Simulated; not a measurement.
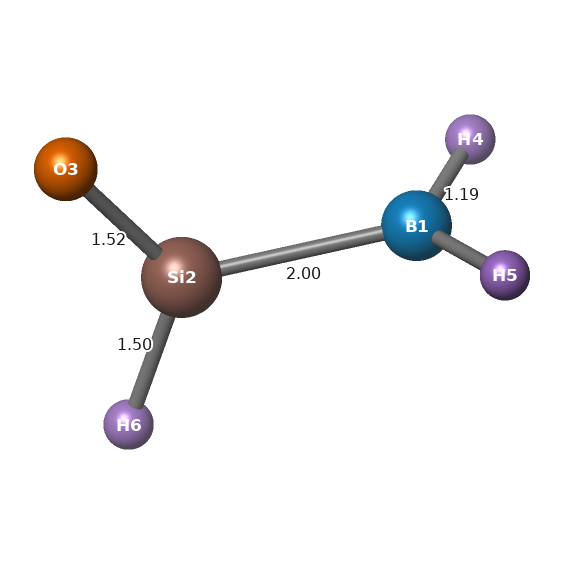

The numbers beside the sticks are distances in Å. Sticks don't show bond order. Computed geometry: PBE0-D4/def2-TZVP optimisation. No frequency run is at hand to confirm it as a minimum.

Assign a bond order to each marked bond.

B1–Si2 single; B1–H4 single; Si2–O3 double; Si2–H6 single.

Give the structure as SMILES.

B[SiH]=O

Timing: the PBE0-D4/def2-TZVP relaxation behind this (6 atoms in its input) needed 30 s (wall time) on 2 threads of Arm Neoverse V1. The host was shared with other jobs. The program was a development build.
